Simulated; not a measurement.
# C2H4SSi: rigid scan of one bond length, by script

Wanted for C2H4SSi: a rigid scan of one bond length. SMILES: C#C[SiH2]S.

Computed with the Python package of the program. Level of theory: r2SCAN0/def2-SVP.

## (1) Starting point

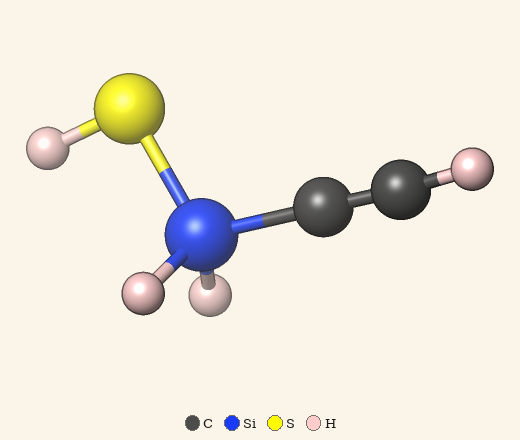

The starting structure, viewed from a chosen angle; carbon dark grey, silicon blue, sulfur yellow, hydrogen pink.

The script holds or builds the structure itself.

## (2) The code

File c2h4ssi_scan.py:

```python
import dft as az
import numpy as np

BASIS_SET = 'def2-SVP'
FUNCTIONAL = 'R2SCAN0'


def main() -> None:
    molecule = (
        az.Crystal.molecule()
        .atom('C', [0.2212, 1.7736, -1.5766])
        .atom('C', [0.1956, 0.979, -0.7277])
        .atom('Si', [0.2022, -0.3201, 0.5943])
        .atom('S', [-1.2038, -1.7682, 0.1825])
        .atom('H', [0.1466, 2.551, -2.3733])
        .atom('H', [-0.0459, 0.2769, 1.9422])
        .atom('H', [1.5719, -1.0146, 0.6574])
        .atom('H', [-0.9956, -2.5346, 1.2453])
    )

    symbols = [site.symbol for site in molecule.cartesian_sites]
    start = np.array([site.position_ang for site in molecule.cartesian_sites])
    axis = (start[5] - start[2]) / np.linalg.norm(start[5] - start[2])
    moving = [5]
    lengths, energies = [1.316, 1.375, 1.435, 1.495, 1.555, 1.615, 1.674, 1.764], []
    for length in lengths:
        xyz = start.copy()
        xyz[moving] += (length - np.linalg.norm(start[5] - start[2])) * axis
        point = az.Crystal.molecule()
        for symbol, place in zip(symbols, xyz):
            point = point.atom(symbol, place.tolist())
        job = point.calculation().basis(gaussian=BASIS_SET).functional(FUNCTIONAL)
        report = job.run().report
        energies.append(report['free_energy_ev'])
        print(f'r = {length:6.3f} A  E = {energies[-1]:.5f} eV  <S^2> = {abs(report["mean_field"]["state"]["spin_squared"]):.3f}')

    fit = np.polynomial.Polynomial.fit(lengths, np.array(energies) - min(energies), 4).convert()
    roots = [r.real for r in fit.deriv().roots() if abs(r.imag) < 1e-9 and fit.deriv(2)(r.real) > 0]
    r_e = min(roots, key=lambda r: abs(r - lengths[int(np.argmin(energies))]))
    print(f'minimum of the fit at {r_e:.4f} A, force constant {fit.deriv(2)(r_e):.2f} eV/A^2')


if __name__ == '__main__':
    main()
```

## (3) Running it

On the command line:

```
> python c2h4ssi_scan.py
```

Log:

```text
r =  1.316 A  E = -20839.58818 eV  <S^2> = 0.000
r =  1.375 A  E = -20839.79785 eV  <S^2> = 0.000
r =  1.435 A  E = -20839.90521 eV  <S^2> = 0.000
r =  1.495 A  E = -20839.92952 eV  <S^2> = 0.000
r =  1.555 A  E = -20839.88998 eV  <S^2> = 0.000
r =  1.615 A  E = -20839.80186 eV  <S^2> = 0.000
r =  1.674 A  E = -20839.67960 eV  <S^2> = 0.000
r =  1.764 A  E = -20839.44511 eV  <S^2> = 0.000
minimum of the fit at 1.4852 A, force constant 18.55 eV/A^2
```

Wall time 28 s (1 thread of Arm Neoverse V2, shared host); peak memory 0.24 GiB.

## (4) What each run gave

From the records of these 8 runs:

```
run  distance (Å)  energy from run 4 (eV)  SCF cycles  CPU time (s)
  1          1.32                  0.3413          16           3.4
  2          1.38                  0.1317          16           3.4
  3          1.44                  0.0243          16           3.4
  4          1.50                  0.0000          17           3.6
  5          1.55                  0.0395          17           3.6
  6          1.61                  0.1277          16           3.4
  7          1.67                  0.2499          17           3.4
  8          1.76                  0.4844          17           3.4
```

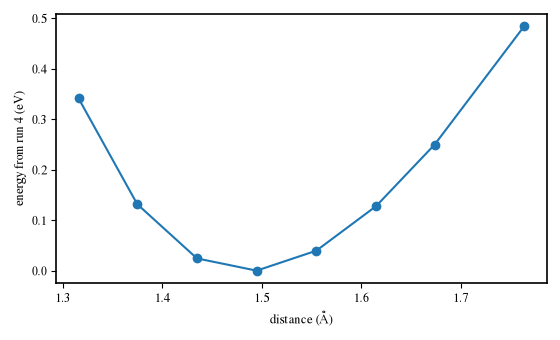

Energy against distance; lines join the points.

## (5) What came out

```
                        quantity     value
bond length at the fit's minimum  1.4852 Å
                   runs compared         8
                 range of energy  0.484 eV
      lowest point, distance (Å)      1.50
```

What this shows: The lowest point, at 1.50, lies inside the range. The ends stand 0.341 and 0.484 eV above it. The distance scanned is the script's pair 2, 5. The rest of the molecule is held rigid at a force-field or estimated start geometry, and the basis set is modest; single-reference methods fail as a bond breaks. The orbitals are restricted, so S² is zero by construction.
